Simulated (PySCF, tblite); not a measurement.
# CH4ClNSi: bond homolysis, part 4 of 4

tblite 0.8.0 and PySCF 2.14.0. Atoms count from 0.

## Step 30: Optimising the geometry at PBE0-D3(BJ)/def2-SVP

This step treats CH3ClNSi radical, labelled `C=N[SiH]Cl` (the label fixes atoms and charge, not where charge and spin sit).

The job: settings as JSON, then the geometry in Å.

```
{"job": {"xc": "PBE0", "basis": "def2-SVP", "d3": "d3bj", "grid": 1, "kind": "geom"}, "charge": 0, "multiplicity": 2}
C      1.568935    -0.235958     0.389589
N      0.495586     0.485543     0.218496
Si    -1.126652     0.321918     0.047662
Cl    -2.056739     2.081846    -0.172248
H      1.575121    -1.314539     0.460532
H      2.508826     0.285715     0.461884
H     -2.071705    -0.772801     0.009710
```

Standard output:

```text
step   0  E = -843.63757812  max force = 0.022487
step   1  E = -843.64062137  max force = 0.005547
step   2  E = -843.64083206  max force = 0.001909
step   3  E = -843.64088977  max force = 0.002680
step   4  E = -843.63484989  max force = 0.063474
step   5  E = -843.64091504  max force = 0.025847
step   6  E = -843.64167205  max force = 0.011967
step   7  E = -843.64336922  max force = 0.017587
step   8  E = -843.64751208  max force = 0.033030
step   9  E = -843.64923440  max force = 0.014110
step  10  E = -843.65077008  max force = 0.006802
step  11  E = -843.64482364  max force = 0.015334
step  12  E = -843.65039753  max force = 0.007767
step  13  E = -843.65118729  max force = 0.005320
step  14  E = -843.65165969  max force = 0.006118
step  15  E = -843.65208872  max force = 0.004365
step  16  E = -843.65263107  max force = 0.005523
step  17  E = -843.65297161  max force = 0.004143
step  18  E = -843.65316601  max force = 0.001444
step  19  E = -843.65319916  max force = 0.000908
step  20  E = -843.65329096  max force = 0.001763
step  21  E = -843.65375940  max force = 0.006019
step  22  E = -843.65201578  max force = 0.011421
step  23  E = -843.65410918  max force = 0.008671
step  24  E = -843.65482447  max force = 0.007052
step  25  E = -843.65535302  max force = 0.003451
step  26  E = -843.65564553  max force = 0.006029
step  27  E = -843.65601892  max force = 0.001703
step  28  E = -843.65600938  max force = 0.000854
step  29  E = -843.65604167  max force = 0.000348
step  30  E = -843.65604920  max force = 0.000216
optimisation converged
```

Run time: 75 s. Hardware: 1 thread of Intel Xeon 6975P-C, shared host.

Relaxation path: (the energy doesn't fall at every step)

```tsv
step	energy from step 0 (eV)	largest force component (eV/Å)
0	0.0000	1.1563
1	-0.0828	0.2852
2	-0.0885	0.0982
3	-0.0901	0.1378
4	0.0742	3.2640
5	-0.0908	1.3291
6	-0.1114	0.6154
7	-0.1576	0.9044
8	-0.2703	1.6985
9	-0.3172	0.7256
10	-0.3590	0.3498
11	-0.1972	0.7885
12	-0.3488	0.3994
13	-0.3703	0.2736
14	-0.3832	0.3146
15	-0.3949	0.2245
16	-0.4096	0.2840
17	-0.4189	0.2130
18	-0.4242	0.0743
19	-0.4251	0.0467
20	-0.4276	0.0907
21	-0.4403	0.3095
22	-0.3929	0.5873
23	-0.4498	0.4459
24	-0.4693	0.3626
25	-0.4837	0.1775
26	-0.4916	0.3100
27	-0.5018	0.0876
28	-0.5015	0.0439
29	-0.5024	0.0179
30	-0.5026	0.0111
```

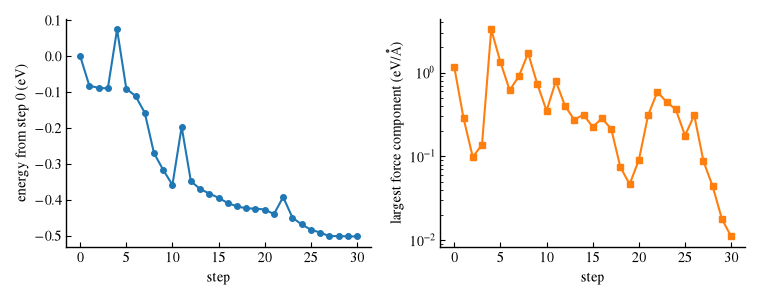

Energy and force, step by step.

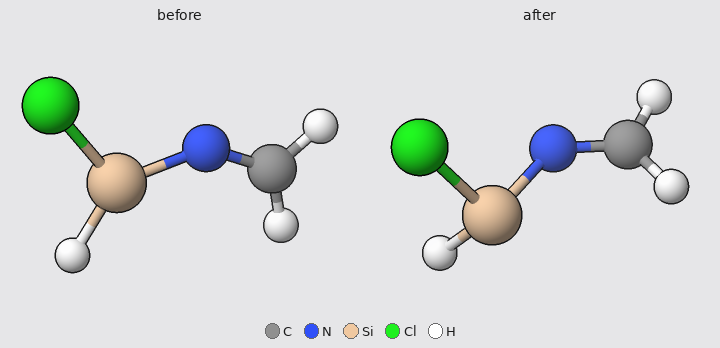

The geometry before (left) and after (right).

Close pairs (by a distance rule), those that changed most:

```tsv
bond	before (Å)	after (Å)	change (Å)
N1–Si2	1.639	1.749	+0.109
Si2–Cl3	2.003	2.076	+0.074
Si2–H6	1.447	1.499	+0.052
C0–N1	1.305	1.259	-0.046
C0–H5	1.077	1.106	+0.028
C0–H4	1.081	1.109	+0.028
```

The end geometry stands in the next job.

```tsv
at the end point	value
point group (found at 0.08 Å tolerance)	C1
rotational constants (GHz, main isotopes)	14.083, 2.280, 2.041
dipole moment (D)	2.86
⟨S²⟩	0.753
```

## Step 31: Harmonic vibrations (CH₃ClNSi radical, C=N[SiH]Cl): PBE0-D3(BJ)/def2-SVP

The job: settings as JSON, then the geometry in Å.

```
{"job": {"xc": "PBE0", "basis": "def2-SVP", "d3": "d3bj", "grid": 2, "kind": "hessian"}, "charge": 0, "multiplicity": 2}
C      1.550083     0.114489     0.238033
N      0.373796     0.271321    -0.182369
Si    -1.183488    -0.118246     0.511318
Cl    -2.322007     1.617266     0.456071
H      1.814491    -0.319205     1.224017
H      2.407849     0.418095    -0.390280
H     -1.803612    -1.102603    -0.434053
```

Standard output:

```text
coarse grid: 7256 points
cycle   1  E = -843.5253503461  dE =  2.719e-01  |g| = 2.687e-01  |ddm| = 1.990e+00
cycle   2  E = -843.4600965706  dE =  6.525e-02  |g| = 4.619e-01  |ddm| = 7.012e-01
cycle   3  E = -843.5633263545  dE = -1.032e-01  |g| = 7.109e-02  |ddm| = 4.425e-01
cycle   4  E = -843.5657787286  dE = -2.452e-03  |g| = 1.913e-02  |ddm| = 9.236e-02
cycle   5  E = -843.5660292961  dE = -2.506e-04  |g| = 4.336e-03  |ddm| = 3.302e-02
cycle   6  E = -843.5660446944  dE = -1.540e-05  |g| = 2.194e-03  |ddm| = 8.320e-03
cycle   7  E = -843.5660489024  dE = -4.208e-06  |g| = 6.799e-04  |ddm| = 4.044e-03
final grid: 61992 points
cycle   8  E = -843.6560388406  dE = -7.593e-06  |g| = 3.162e-03  |ddm| = 8.930e-03
cycle   9  E = -843.6560313050  dE =  7.536e-06  |g| = 5.219e-03  |ddm| = 7.877e-03
cycle  10  E = -843.6560440582  dE = -1.275e-05  |g| = 8.106e-04  |ddm| = 4.808e-03
cycle  11  E = -843.6560444039  dE = -3.456e-07  |g| = 1.946e-04  |ddm| = 8.030e-04
cycle  12  E = -843.6560444641  dE = -6.023e-08  |g| = 1.037e-04  |ddm| = 3.890e-04
cycle  13  E = -843.6560445031  dE = -3.902e-08  |g| = 4.289e-05  |ddm| = 4.212e-04
cycle  14  E = -843.6560445117  dE = -8.557e-09  |g| = 2.120e-05  |ddm| = 2.200e-04
cycle  15  E = -843.6560445127  dE = -1.072e-09  |g| = 8.351e-06  |ddm| = 7.435e-05
cycle  16  E = -843.6560445129  dE = -1.594e-10  |g| = 3.713e-06  |ddm| = 3.203e-05
cycle  17  E = -843.6560445129  dE = -2.274e-11  |g| = 1.383e-06  |ddm| = 1.156e-05
converged SCF energy = -843.6560445129

mode    cm-1
  1      68.3
  2     179.8
  3     266.8
  4     486.6
  5     555.1
  6     666.8
  7     704.5
  8     780.1
  9    1116.2
 10    1192.7
 11    1499.7
 12    1804.9
 13    2179.7
 14    3005.5
 15    3101.2
ZPE 105.319  H(298)-E 122.174  G(298)-E 26.817 kJ/mol  S 319.83 J/(mol K)
```

Run time: 89 s. Hardware: 1 thread of Intel Xeon 6975P-C, shared host; peak memory 1.3 GiB.

Zero-point energy 105.32 kJ/mol (xTB gave 99.31).

## Step 32: Single point (CH3ClNSi radical, C=N[SiH]Cl): M06-2X/def2-TZVP

Geometry: PBE0-D3(BJ)/def2-SVP.

The job, as its differences from that of step 31:

```diff
@@ -1,2 +1,2 @@
-{"job": {"xc": "PBE0", "basis": "def2-SVP", "d3": "d3bj", "grid": 2, "kind": "hessian"}, "charge": 0, "multiplicity": 2}
+{"job": {"kind": "sp", "xc": "M06-2X", "basis": "def2-TZVP", "grid": 3}, "charge": 0, "multiplicity": 2}
 C      1.550083     0.114489     0.238033
```

Standard output:

```text
coarse grid: 30448 points
cycle   1  E = -844.2831693964  dE =  3.467e-01  |g| = 2.707e-01  |ddm| = 1.547e+00
cycle   2  E = -844.2768774016  dE =  6.292e-03  |g| = 3.404e-01  |ddm| = 4.528e-01
cycle   3  E = -844.3268511283  dE = -4.997e-02  |g| = 5.423e-02  |ddm| = 2.267e-01
cycle   4  E = -844.3283756313  dE = -1.525e-03  |g| = 2.758e-02  |ddm| = 6.743e-02
cycle   5  E = -844.3289389787  dE = -5.633e-04  |g| = 6.569e-03  |ddm| = 4.157e-02
cycle   6  E = -844.3290419685  dE = -1.030e-04  |g| = 2.946e-03  |ddm| = 2.464e-02
cycle   7  E = -844.3290634210  dE = -2.145e-05  |g| = 1.558e-03  |ddm| = 1.222e-02
cycle   8  E = -844.3290673082  dE = -3.887e-06  |g| = 6.621e-04  |ddm| = 3.926e-03
final grid: 95504 points
cycle   9  E = -844.3300464004  dE = -8.668e-06  |g| = 2.082e-03  |ddm| = 9.804e-03
cycle  10  E = -844.3300472086  dE = -8.082e-07  |g| = 1.476e-03  |ddm| = 2.742e-03
cycle  11  E = -844.3300480562  dE = -8.477e-07  |g| = 2.277e-04  |ddm| = 1.287e-03
cycle  12  E = -844.3300481182  dE = -6.200e-08  |g| = 1.286e-04  |ddm| = 3.591e-04
cycle  13  E = -844.3300481498  dE = -3.158e-08  |g| = 1.043e-04  |ddm| = 3.415e-04
cycle  14  E = -844.3300481612  dE = -1.139e-08  |g| = 2.312e-05  |ddm| = 1.913e-04
cycle  15  E = -844.3300481631  dE = -1.922e-09  |g| = 1.017e-05  |ddm| = 9.836e-05
converged SCF energy = -844.3300481631
```

Run time: 15 s. Hardware: 1 thread of Intel Xeon 6975P-C, shared host; peak memory 0.58 GiB.

## Step 33: Bond homolysis: M06-2X/def2-TZVP

This step combines the energies above: geometries from PBE0-D3(BJ)/def2-SVP, zero-point and thermal terms from PBE0-D3(BJ)/def2-SVP.

The job: settings as JSON, then the geometry in Å.

```
{"job": {"kind": "bd", "cap": 8, "geom": {"xc": "PBE0", "basis": "def2-SVP", "d3": "d3bj", "grid": 1}, "hess": 1, "level": {"xc": "M06-2X", "basis": "def2-TZVP", "grid": 3}}, "charge": 0, "multiplicity": 1}
C      1.484003    -0.161849     0.398135
N      0.357943     0.274028     0.768095
Si    -1.111647     0.056435    -0.151361
Cl    -1.745325     1.919230    -0.763899
H      1.664926    -0.728347    -0.542009
H      2.382017     0.009020     1.020639
H     -0.903069    -0.784696    -1.370958
H     -2.145211    -0.526602     0.740180
```

Output (the driver's rows laid out field by field):

```text
homolysis bond by bond, M06-2X/def2-TZVP // PBE0-D3(BJ)/def2-SVP

row 1
  atoms                   0 4
  elements                C H
  length                  1.1124
  fragments               formula CH3ClNSi, charge 0, multiplicity 2, smiles [CH]=N[SiH2]Cl, kept yes, pieces 1, point_group C1, largest_spin C 0.65; formula H, charge 0, multiplicity 2, smiles [H], kept yes, pieces 1
  electronic              409.21
  zero_kelvin             374.3
  enthalpy                380.81
  free_energy             344.26

row 2
  atoms                   1 2
  elements                N Si
  length                  1.7471
  fragments               formula CH2N, charge 0, multiplicity 2, smiles C=[N], kept yes, pieces 1, point_group C2v, largest_spin N 0.989; formula ClH2Si, charge 0, multiplicity 2, smiles [SiH2]Cl, kept yes, pieces 1, point_group Cs, largest_spin Si 0.901
  electronic              368.52
  zero_kelvin             347.98
  enthalpy                352.42
  free_energy             301.04

row 3
  atoms                   2 3
  elements                Si Cl
  length                  2.0608
  fragments               formula CH4NSi, charge 0, multiplicity 2, smiles C=N[SiH2], kept yes, pieces 1, point_group C1, largest_spin Si 0.917; formula Cl, charge 0, multiplicity 2, smiles [Cl], kept yes, pieces 1
  electronic              469.93
  zero_kelvin             458.02
  enthalpy                462.15
  free_energy             419.94

row 4
  atoms                   2 6
  elements                Si H
  length                  1.4961
  fragments               formula CH3ClNSi, charge 0, multiplicity 2, smiles C=N[SiH]Cl, kept yes, pieces 1, point_group C1, largest_spin Si 0.762; formula H, charge 0, multiplicity 2, smiles [H], kept yes, pieces 1
  electronic              392.15
  zero_kelvin             366.99
  enthalpy                373.15
  free_energy             337.21
```

It took 8.2 min on 1 thread of Intel Xeon 6975P-C, shared host; peak memory 0.58 GiB.

Some single points behind these values are not shown above.

Dissociation energies (kJ/mol, gas phase, 298 K for the thermal columns):

```tsv
bond	fragments	electronic	enthalpy	free energy
C0–H4	[CH]=N[SiH2]Cl + [H]	409.2	380.8	344.3
N1–Si2	C=[N] + [SiH2]Cl	368.5	352.4	301.0
Si2–Cl3	C=N[SiH2] + [Cl]	469.9	462.1	419.9
Si2–H6	C=N[SiH]Cl + [H]	392.1	373.1	337.2
```

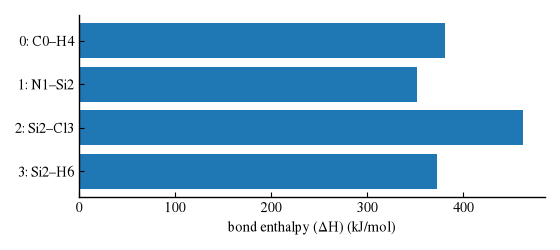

Dissociation energies, as enthalpies.

## Step 34: Results

This closing draws on all 4 parts.

```
                                      quantity                  value
     strongest single infrared mode (GFN2-xTB)   714 cm⁻¹, 363 km/mol
                  zero-point energy (GFN2-xTB)          29.5 kcal/mol
                                   point group                     C1
          rotational constants (main isotopes)  12.06, 2.37, 2.12 GHz
  bond enthalpy (ΔH), C0–H4 (M06-2X/def2-TZVP)           380.8 kJ/mol
 bond enthalpy (ΔH), N1–Si2 (M06-2X/def2-TZVP)           352.4 kJ/mol
bond enthalpy (ΔH), Si2–Cl3 (M06-2X/def2-TZVP)           462.1 kJ/mol
 bond enthalpy (ΔH), Si2–H6 (M06-2X/def2-TZVP)           373.1 kJ/mol
```

No mode is imaginary among the 18: a minimum at this level. The strongest single mode, at 714 cm⁻¹, moves mainly H7 and H6. Unscaled tight-binding wavenumbers are off by several per cent, some by more. Its intensities can rank the bands wrongly. Relaxing lowered the energy by 0.138 eV in 9 steps; the close pair that moved most is Si2–Cl3, from 2.011 to 2.061 Å (PBE0/def2-SVP). At M06-2X/def2-TZVP the bond enthalpy (ΔH) runs from 352.4 kJ/mol (N1–Si2) to 462.1 kJ/mol (Si2–Cl3).
